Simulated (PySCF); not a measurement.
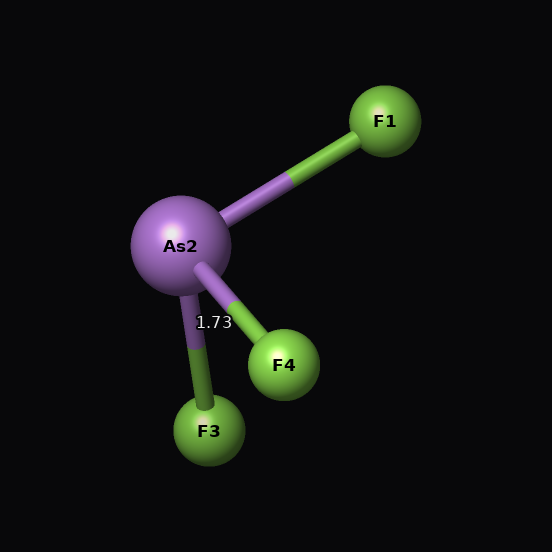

Bond lengths are marked in Å; every bond is drawn as one stick. The computed structure is the end point of a PBE0-D3(BJ)/def2-SVP optimisation. No frequency run is at hand to confirm it as a minimum.

**Assign a bond order to each marked bond.**

As2–F4 single.

**Give the structure as SMILES.**

F[As](F)F

The PBE0-D3(BJ)/def2-SVP geometry optimisation behind this (4 atoms in its input) took 5.8 s on one thread (processor not recorded).
